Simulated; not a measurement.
# Simulated STM of Co(0001)-(2x1)-Sn surface alloy, part 3 of 4

Aim: Tersoff-Hamann images and vacuum spectra of Co(0001)-(2x1)-Sn surface alloy.

Plane-wave DFT, PBE, built-in PAW (the session's first sound run).

So far, work function, upper face (eV): step 2 (relaxation) 3.84; step 3 (images and spectra) 3.84.

### 4. Another functional: hamiltonian.xc = "r2scan"

This step: plane-wave DFT, r2SCAN, built-in PAW; Tersoff-Hamann images, but for the change named below.

The geometry is kept and the functional is r2SCAN; other changes against the main runs: but for the change named below files and cutoff 420 → 500.

input.yaml

```yaml
crystal:
  lattice:
    - [5.02, 0.0, 0.0]
    - [1.255, 2.1737237635, 0.0]
    - [0.0, 0.0, 23.61483]
  atoms:
    - { symbol: Co, position: [0.33333333, 0.66666667, 0.3599433068], spin: 1.7 }
    - { symbol: Co, position: [0.83333333, 0.66666667, 0.3599433068], spin: 1.7 }
    - { symbol: Co, position: [0.0, 0.0, 0.4461438003], spin: 1.7 }
    - { symbol: Co, position: [0.5, 0.0, 0.4461438003], spin: 1.7 }
    - { symbol: Co, position: [0.3396841162, 0.6601426391, 0.5309485793], spin: 1.7 }
    - { symbol: Co, position: [0.8306851767, 0.6691580267, 0.5309657752], spin: 1.7 }
    - { symbol: Co, position: [0.0020839737, -0.0021973818, 0.613540707], spin: 1.7 }
    - { symbol: Sn, position: [0.5006224244, -0.0007903907, 0.6426037806] }
magnetization:
  spin_polarized: true
kpoints:
  mp_grid: { grid: [18, 30, 1] }
hamiltonian:
  xc: r2scan
scf:
  occupations: { method: fermi_dirac, width: 0.05 }
  convergence: { dr2_threshold: 1.0e-09 }
  n_extra_bands: 18
efield:
  axis: 3
  dipole_correction: true
  ramp_position: 0.97
  ramp_width: 0.06
output:
  band_densities: [{ e_range: [-0.7, 0] }, { e_range: [0, 0.7] }]
  write_potential: true
  write_density: true
  volumetric_format: npy
```

Command:

```console
$ dft run input.yaml --threads 4 --pin off --max-ram 12288MiB --backend cpu --events-out ev --progress --plain --runs-dir out
```

Numbers of over 12 decimals in the logs are rounded to 6 here.

The program printed:

```text
[...]
Crystal: 8 atoms, lattice volume = 257.687 Å³
Basis set: ecut = 500 eV, 6533 PW (Γ), exchange–correlation on 160×80×720 points (64 copies of the dense FFT grid, shifted against one another)
Bands: 85, of which v1, the nominal top of the filled ones, is band 67 counted from 1 (66 counted from 0)
Symmetry: 1 space group operations
k-points: 272 of 540 (time reversal used)
[...]
Starting moments: Σ|m| = 11.9 μB on 7 of 8 sites
[...]
SCF iter   1: F=—  HF=-41950.674470 eV  |F-HF|=—  |Δ(HF+E_count)|=         —  Δρ=4.82e-2 (↑2.02e-2 ↓4.82e-2)  dr2=1.57e1  dr2_τ=6.15e-2  dr2_m=2.41e0  M=12.448 μB ∫|m|=13.113 μB  β_m=1.00  ethr=3.10e-3  p=0.000 e·Å  D=5.91e-8 V/Å  ΔV_dip=-0.00 eV  dr2_dipole=2.23e0  V_vac-E_F(+/−)=7.40/7.40 eV  ⟨swp⟩=10.7  Hψ=249085  notcnv=0  defer=773
[...]
SCF iter  42: F=-41956.050927 eV  HF=-41956.050927 eV  |F-HF|=9.97e-10  |Δ(HF+E_count)|=  2.91e-11  Δρ=3.30e-7 (↑3.63e-8 ↓3.30e-7)  dr2=8.37e-10  dr2_τ=1.83e-12  dr2_m=5.52e-11  M=12.481 μB ∫|m|=14.701 μB  ethr=1.00e-12  p=0.070 e·Å  D=4.90e-2 V/Å  ΔV_dip=-1.16 eV  dr2_dipole=2.25e-10  V_vac-E_F(+/−)=3.87/5.02 eV  ⟨swp⟩=5.0  Hψ=119461  notcnv=0
SCF 1 converged in 42 iterations: F = -41956.050927 eV  dr2 = 8.37e-10
[...]
WARN: The input density's exchange-correlation potential varies sharply where the density is thin. Do not read a vacuum level from v_tot or v_xc, or from such a field of the output density. On a cell that repeats whose density bears no net charge and no dipole along the vacuum's axis use v_es (v_loc + v_h of the components); under efield.dipole_correction with no amplitude use v_es + v_field, which holds any external [...]
this state was not tested for a lower state beside it, because the mixer in use, unlike msr1, does not test its closes by its own steps (another_mixer; see scf.mixing.algorithm and scf.lower_state_search)
SCF converged after 42 iterations
[...]
Magnetization: 12.4811 μB (72.7405 up, 60.2595 down)
Absolute magnetization: 14.7131 μB (∫|ρ↑−ρ↓|, with the PAW one-centre terms)
[...]
Per-site moments (μB) at R_I (Å): [(2.017256, 1.030734), (2.025880, 1.030734), (1.946955, 1.021144), (1.936104, 1.016317), (1.939048, 1.006888), (1.964441, 1.004712), (1.586267, 1.004712), (-0.015459, 1.035375)]
Free energy (F): -41956.050927 eV
[...]
Internal energy: -41955.992995 eV  (E = F + TS)
E sigma→0 (E₀):  -41956.021961 eV
Entropy (-TS):   -0.057932 eV (-7.241 meV/atom)
Fermi energy:    4.055808 eV
Dipole field:    D = 0.049000 V/Å  (p = 0.069780 e·Å, saw-weighted, corrected)
Work function:   Φ+ = 3.8675 eV   Φ− = 5.0247 eV
[...]
--- Band table (eV; the first three rows and the last of 544) ---
  k-point 0 ↑: bands = [... 63 lower, 1.8515, 2.0207, 2.0450, 2.1857, 2.1925, 2.4353, 2.5216, 2.5500, ... 14 higher]
  k-point 1 ↑: bands = [... 63 lower, 1.8607, 2.0059, 2.0494, 2.1585, 2.1895, 2.4074, 2.4913, 2.5164, ... 14 higher]
  k-point 2 ↑: bands = [... 63 lower, 1.8521, 1.9622, 2.0140, 2.1731, 2.2031, 2.2898, 2.3511, 2.5211, ... 14 higher]
  k-point 271 ↓: bands = [... 63 lower, 4.8327, 5.0674, 5.0982, 5.1587, 5.3185, 5.3639, 5.4288, 6.5827, ... 14 higher]
--- Band densities, each state counted as filled ---
  window                                       electrons  max residual (eV)  cut levels
  e_range: [-0.7, 0]                 0.775926 + 4.690741             5.0e-6           0
  e_range: [0, 0.7]                  0.833333 + 4.422222             4.7e-4           0
```

It took 52 min on 4 threads of Arm Neoverse V1, shared host; peak memory 8.4 GiB.

This step gave:

```
energy at zero smearing        : -41956.0220 eV
total moment                   : 12.48 μB
site moments                   : 2.017, 2.026, 1.947, 1.936, 1.939, 1.964, 1.586, -0.01546 μB
work function, upper face      : 3.868 eV
work function, lower face      : 5.025 eV
dipole along the normal        : 0.06978 e·Å
decay constant at -0.7 V       : 1.214 Å⁻¹
decay constant at +0.7 V       : 1.140 Å⁻¹
step between the vacuum levels : -1.157 eV
```

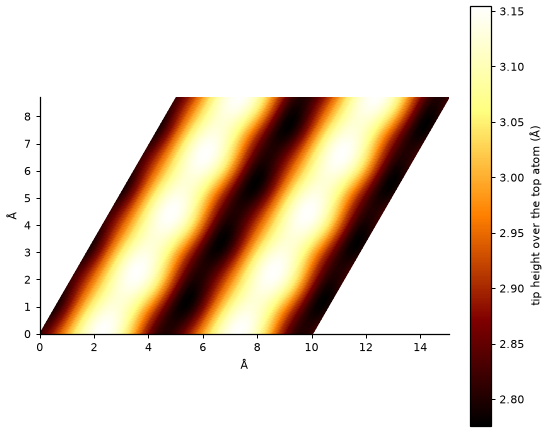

Tip height over the top atom over a1 and a2. Constant current at the density 1.653e-04 e/Å^3, sample bias -0.7 V. The cell is repeated, with its origin at the lower left corner.

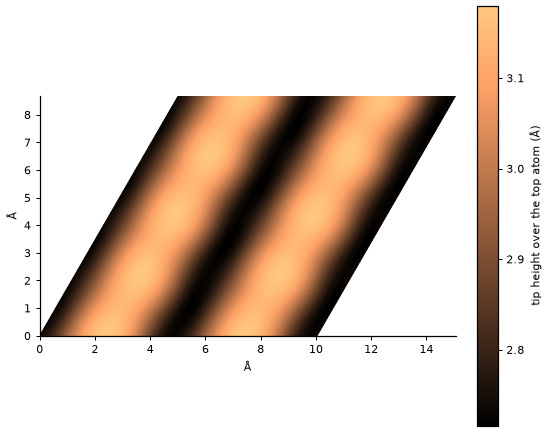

Tip height over the top atom over a1 and a2. Constant current at the density 1.714e-04 e/Å^3, sample bias -0.7 V, tip polarisation 0.4 along the up spin. The cell is repeated, with its origin at the lower left corner.

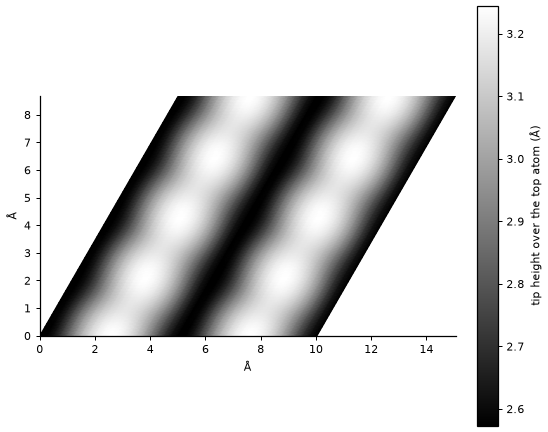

Tip height over the top atom over a1 and a2. Constant current at the density 2.281e-04 e/Å^3, sample bias +0.7 V. The cell is repeated, with its origin at the lower left corner.

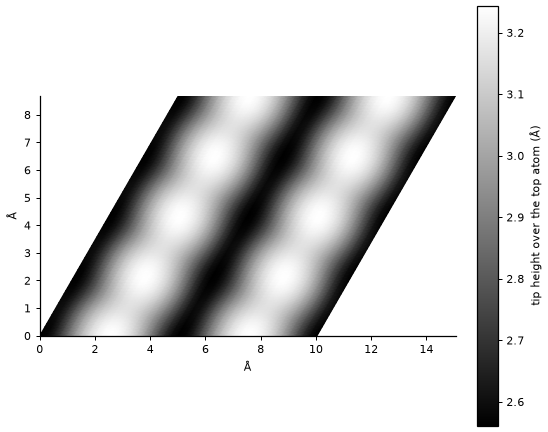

Tip height over the top atom over a1 and a2. Constant current at the density 2.262e-04 e/Å^3, sample bias +0.7 V, tip polarisation 0.4 along the up spin. The cell is repeated, with its origin at the lower left corner.

Site moment by atom:

| atom | site moment (μB) |
| --- | --- |
| Co1 | 2.02 |
| Co2 | 2.03 |
| Co3 | 1.95 |
| Co4 | 1.94 |
| Co5 | 1.94 |
| Co6 | 1.96 |
| Co7 | 1.59 |
| Sn8 | -0.02 |

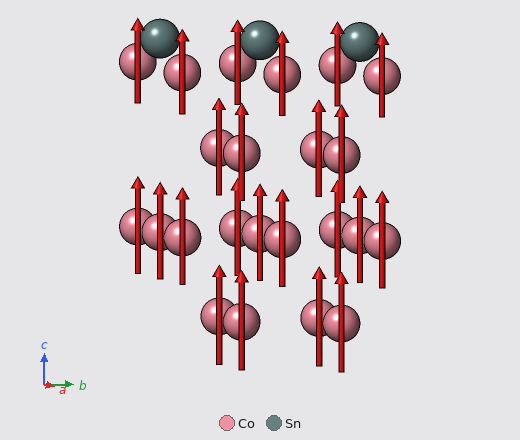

Site moment as arrows, the longest 2.03 μB. Up and down stand for the sign. Arrows give size and sign along the axis of quantisation, drawn up and down the page. 1×2×1 cells are drawn. Some periodic images of atoms are drawn too.

The work function comes to 3.87 eV, +0.03 eV from the first level.

### 5. Another functional: hamiltonian.xc = "rpbe"

This step: plane-wave DFT, RPBE, built-in PAW; Tersoff-Hamann images, but for the change named below.

The geometry is kept and the functional is RPBE; other changes against the main runs: but for the change named below files.

input.yaml, as its differences from that of step 4:

```diff
@@ -19,3 +19,3 @@
 hamiltonian:
-  xc: r2scan
+  xc: rpbe
 scf:
```

The program printed:

```text
[...]
Crystal: 8 atoms, lattice volume = 257.687 Å³
Basis set: ecut = 420 eV, 5049 PW (Γ)
Bands: 85, of which v1, the nominal top of the filled ones, is band 67 counted from 1 (66 counted from 0)
Symmetry: 1 space group operations
k-points: 272 of 540 (time reversal used)
[...]
Starting moments: Σ|m| = 11.9 μB on 7 of 8 sites
[...]
SCF iter   1: F=—  HF=-41943.074610 eV  |F-HF|=—  |Δ(HF+E_count)|=         —  Δρ=4.47e-2 (↑1.67e-2 ↓4.47e-2)  dr2=1.57e1  dr2_m=1.71e0  M=12.071 μB ∫|m|=12.595 μB  β_m=1.00  ethr=3.10e-3  p=-0.000 e·Å  D=-2.55e-6 V/Å  ΔV_dip=0.00 eV  dr2_dipole=1.65e0  V_vac-E_F(+/−)=7.09/7.09 eV  ⟨swp⟩=10.6  Hψ=244572  notcnv=0  defer=758
[...]
SCF iter  18: F=-41947.197113 eV  HF=-41947.197113 eV  |F-HF|=1.08e-9  |Δ(HF+E_count)|=  1.16e-10  Δρ=3.89e-7 (↑1.48e-7 ↓3.89e-7)  dr2=7.93e-10  dr2_m=4.49e-11  M=11.374 μB ∫|m|=12.642 μB  ethr=1.00e-12  p=0.068 e·Å  D=4.75e-2 V/Å  ΔV_dip=-1.12 eV  dr2_dipole=1.38e-10  V_vac-E_F(+/−)=3.71/4.83 eV  ⟨swp⟩=12.6  Hψ=198653  notcnv=0
SCF 1 converged in 18 iterations: F = -41947.197113 eV  dr2 = 7.93e-10
[...]
SCF converged after 18 iterations
Magnetization: 11.3738 μB (72.1869 up, 60.8131 down)
Absolute magnetization: 12.6480 μB (∫|ρ↑−ρ↓|, with the PAW one-centre terms)
[...]
Per-site moments (μB) at R_I (Å): [(1.836664, 1.030734), (1.840861, 1.030734), (1.763602, 1.021144), (1.736267, 1.016317), (1.715254, 1.006888), (1.754346, 1.004712), (1.237671, 1.004712), (-0.010147, 1.035375)]
Free energy (F): -41947.197113 eV
[...]
Internal energy: -41947.118209 eV  (E = F + TS)
E sigma→0 (E₀):  -41947.157661 eV
Entropy (-TS):   -0.078903 eV (-9.863 meV/atom)
Fermi energy:    4.182948 eV
Dipole field:    D = 0.047548 V/Å  (p = 0.067712 e·Å, saw-weighted, corrected)
Work function:   Φ+ = 3.7082 eV   Φ− = 4.8310 eV
[...]
--- Band table (eV; the first three rows and the last of 544) ---
  k-point 0 ↑: bands = [... 63 lower, 2.8810, 2.9258, 2.9986, 3.1101, 3.1778, 3.3551, 3.4269, 3.4678, ... 14 higher]
  k-point 1 ↑: bands = [... 63 lower, 2.8662, 2.9179, 2.9595, 3.0906, 3.1546, 3.3309, 3.3646, 3.4160, ... 14 higher]
  k-point 2 ↑: bands = [... 63 lower, 2.8229, 2.8581, 2.9334, 3.0885, 3.1395, 3.1787, 3.2554, 3.3925, ... 14 higher]
  k-point 271 ↓: bands = [... 63 lower, 4.7562, 4.9739, 5.0523, 5.2329, 5.2861, 5.3752, 5.3962, 6.6229, ... 14 higher]
--- Band densities, each state counted as filled ---
  window                                       electrons  max residual (eV)  cut levels
  e_range: [-0.7, 0]                 1.555556 + 5.383333             5.3e-6           0
  e_range: [0, 0.7]                  0.925926 + 5.103704             4.8e-4           0
```

Wall time 14 min (4 threads); peak memory 9.8 GiB; 56 min of CPU time.

This step gave:

| Property | Result |
| --- | --- |
| energy at zero smearing | -41947.1577 eV |
| total moment | 11.37 μB |
| site moments | 1.837, 1.841, 1.764, 1.736, 1.715, 1.754, 1.238, -0.01015 μB |
| work function, upper face | 3.708 eV |
| work function, lower face | 4.831 eV |
| dipole along the normal | 0.06771 e·Å |
| decay constant at -0.7 V | 1.140 Å⁻¹ |
| decay constant at +0.7 V | 1.088 Å⁻¹ |
| step between the vacuum levels | -1.123 eV |

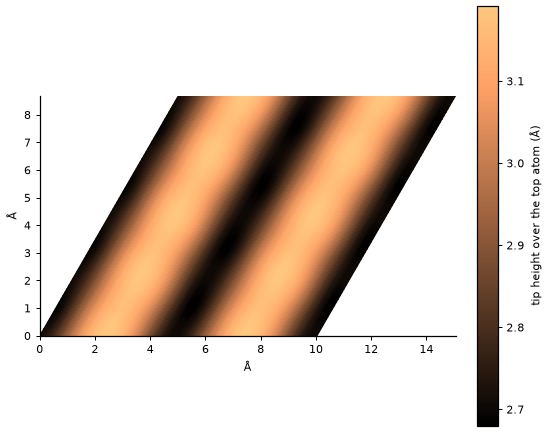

Tip height over the top atom over a1 and a2. Constant current at the density 2.406e-04 e/Å^3, sample bias -0.7 V. The cell is repeated, with its origin at the lower left corner.

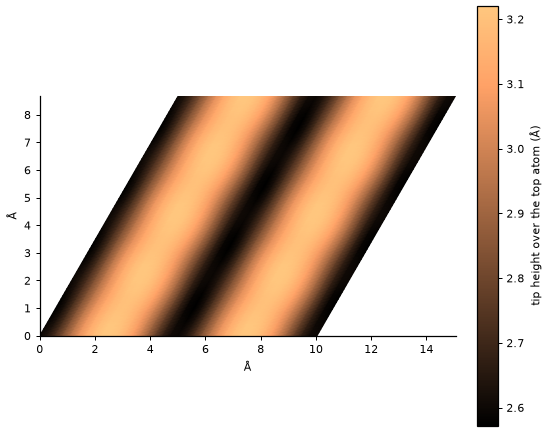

Tip height over the top atom over a1 and a2. Constant current at the density 2.585e-04 e/Å^3, sample bias -0.7 V, tip polarisation 0.4 along the up spin. The cell is repeated, with its origin at the lower left corner.

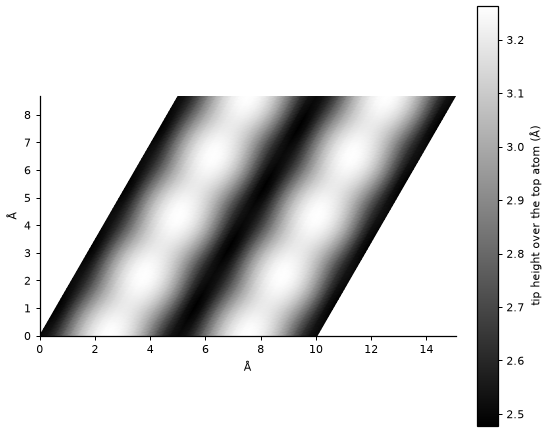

Tip height over the top atom over a1 and a2. Constant current at the density 2.793e-04 e/Å^3, sample bias +0.7 V. The cell is repeated, with its origin at the lower left corner.

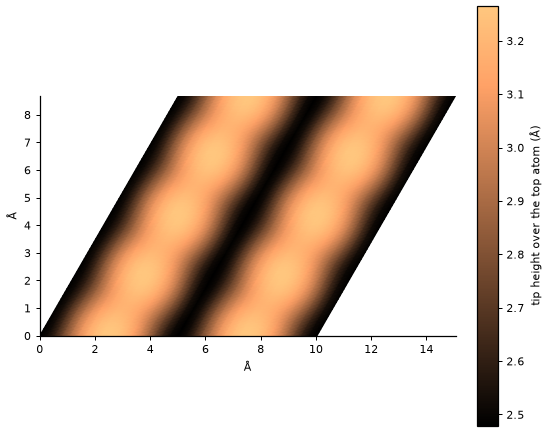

Tip height over the top atom over a1 and a2. Constant current at the density 2.778e-04 e/Å^3, sample bias +0.7 V, tip polarisation 0.4 along the up spin. The cell is repeated, with its origin at the lower left corner.

Site moment by atom:

| atom | site moment (μB) |
| --- | --- |
| Co1 | 1.84 |
| Co2 | 1.84 |
| Co3 | 1.76 |
| Co4 | 1.74 |
| Co5 | 1.72 |
| Co6 | 1.75 |
| Co7 | 1.24 |
| Sn8 | -0.01 |

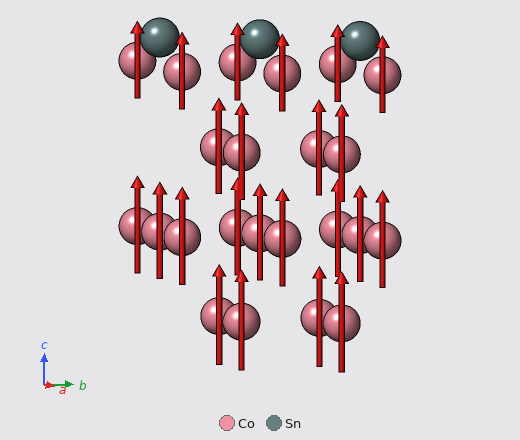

Site moment as arrows, the longest 1.84 μB. Up and down stand for the sign. Arrows give size and sign along the axis of quantisation, drawn up and down the page. 1×2×1 cells are drawn. Some periodic images of atoms are drawn too.

The work function comes to 3.71 eV, -0.13 eV from the first level.

### 6. The same run with other settings

This step: plane-wave DFT, PBE, built-in PAW; Tersoff-Hamann images.

A run with a changed input: it repeats the earlier run that gave the images with kpoints.mp_grid.grid from [18, 30, 1] to [4, 7, 1]; its output block differs too.

input.yaml, as its differences from that of step 5:

```diff
@@ -17,5 +17,5 @@
 kpoints:
-  mp_grid: { grid: [18, 30, 1] }
+  mp_grid: { grid: [4, 7, 1] }
 hamiltonian:
-  xc: rpbe
+  xc: pbe
 scf:
```

The program printed:

```text
[...]
Crystal: 8 atoms, lattice volume = 257.687 Å³
Basis set: ecut = 420 eV, 5049 PW (Γ)
Bands: 85, of which v1, the nominal top of the filled ones, is band 67 counted from 1 (66 counted from 0)
Symmetry: 1 space group operations
k-points: 15 of 28 (time reversal used)
[...]
Starting moments: Σ|m| = 11.9 μB on 7 of 8 sites
[...]
SCF iter   1: F=—  HF=-41900.384739 eV  |F-HF|=—  |Δ(HF+E_count)|=         —  Δρ=4.58e-2 (↑1.59e-2 ↓4.58e-2)  dr2=1.61e1  dr2_m=1.64e0  M=12.003 μB ∫|m|=12.526 μB  β_m=1.00  ethr=3.10e-3  p=-0.000 e·Å  D=-2.55e-6 V/Å  ΔV_dip=0.00 eV  dr2_dipole=1.63e0  V_vac-E_F(+/−)=7.20/7.20 eV  ⟨swp⟩=10.6  Hψ=13461  notcnv=0  defer=36
[...]
SCF iter  19: F=-41904.213600 eV  HF=-41904.213600 eV  |F-HF|=1.53e-10  |Δ(HF+E_count)|=  6.55e-11  Δρ=1.39e-7 (↑5.03e-8 ↓1.39e-7)  dr2=1.27e-10  dr2_m=8.80e-12  M=11.363 μB ∫|m|=12.471 μB  ethr=1.00e-12  p=0.070 e·Å  D=4.89e-2 V/Å  ΔV_dip=-1.16 eV  dr2_dipole=9.73e-12  V_vac-E_F(+/−)=3.85/5.01 eV  ⟨swp⟩=12.0  Hψ=9140  notcnv=0
SCF 1 converged in 19 iterations: F = -41904.213600 eV  dr2 = 1.27e-10
[...]
SCF converged after 19 iterations
Magnetization: 11.3627 μB (72.1814 up, 60.8186 down)
Absolute magnetization: 12.4769 μB (∫|ρ↑−ρ↓|, with the PAW one-centre terms)
[...]
Per-site moments (μB) at R_I (Å): [(1.820583, 1.030734), (1.822719, 1.030734), (1.773085, 1.021144), (1.739195, 1.016317), (1.705563, 1.006888), (1.763539, 1.004712), (1.172025, 1.004712), (-0.00646445, 1.035375)]
Free energy (F): -41904.213600 eV
[...]
Internal energy: -41904.129202 eV  (E = F + TS)
E sigma→0 (E₀):  -41904.171401 eV
Entropy (-TS):   -0.084398 eV (-10.550 meV/atom)
Fermi energy:    4.025751 eV
Dipole field:    D = 0.048917 V/Å  (p = 0.069662 e·Å, saw-weighted, corrected)
Work function:   Φ+ = 3.8519 eV   Φ− = 5.0071 eV
[...]
--- Band table (eV; the first three rows and the last of 30) ---
  k-point 0 ↑: bands = [... 63 lower, 2.7892, 2.8160, 2.8908, 3.0049, 3.0732, 3.2408, 3.3120, 3.3490, ... 14 higher]
  k-point 1 ↑: bands = [... 63 lower, 2.6064, 2.6685, 2.7043, 2.8181, 2.8585, 3.0269, 3.1014, 3.2626, ... 14 higher]
  k-point 2 ↑: bands = [... 63 lower, 2.5975, 2.6564, 2.7504, 2.8054, 2.8905, 3.0980, 3.2265, 3.3425, ... 14 higher]
  k-point 14 ↓: bands = [... 63 lower, 4.6600, 4.7877, 4.8687, 4.9753, 5.0824, 5.1391, 5.2267, 5.6599, ... 14 higher]
--- Band densities, each state counted as filled ---
  window                                       electrons  max residual (eV)  cut levels
  e_range: [-0.7, 0]                 1.678571 + 5.250000             3.1e-6           0
  e_range: [0, 0.7]                  1.000000 + 5.178571             3.0e-4           0
```

Elapsed: 46 s, on 4 threads; peak memory 1.2 GiB.

| quantity | this run | earlier run | difference |
| --- | --- | --- | --- |
| work function, upper face (eV) | 3.852 | 3.839 | 0.013 |
| work function, lower face (eV) | 5.007 | 5.000 | 0.0066 |
| dipole along the normal (e·Å) | 0.06966 | 0.07003 | -3.7e-4 |
| total moment (μB) | 11.36 | 11.27 | 0.097 |
| decay constant at -0.7 V (Å⁻¹) | 1.159 | 1.163 | -0.0041 |
| corrugation at -0.7 V, setpoint from 3 Å (Å) | 0.5700 | 0.5059 | 0.064 |
| corrugation at -0.7 V, setpoint from 3 Å, polarised tip (Å) | 0.7304 | 0.6376 | 0.093 |
| decay constant at +0.7 V (Å⁻¹) | 1.171 | 1.117 | 0.055 |
| corrugation at +0.7 V, setpoint from 3 Å (Å) | 0.6190 | 0.7639 | -0.14 |

What moves beyond 0.01 in its unit (for the dipole 0.5 % and 5e-5 e·Å, for corrugations under 0.1 Å a tenth of their size): corrugation at +0.7 V, setpoint from 3 Å (-0.145 Å), corrugation at -0.7 V, setpoint from 3 Å, polarised tip (+0.0928 Å), corrugation at -0.7 V, setpoint from 3 Å (+0.064 Å), decay constant at +0.7 V (+0.0547 Å⁻¹) and total moment (+0.0967 μB), among others.

The change shows in the results, which are not taken further.

[end of part 3 of 4]

[Logs are printed without paths, hosts, clocks, repeated set-up lines and the standing remarks that a program may print on its own settings, such as how far it seeks lower states.]

[Hosts, paths, dates, database ids (printed as entryN), source tags and the programs' standing remarks are cut or masked in the printed files.]
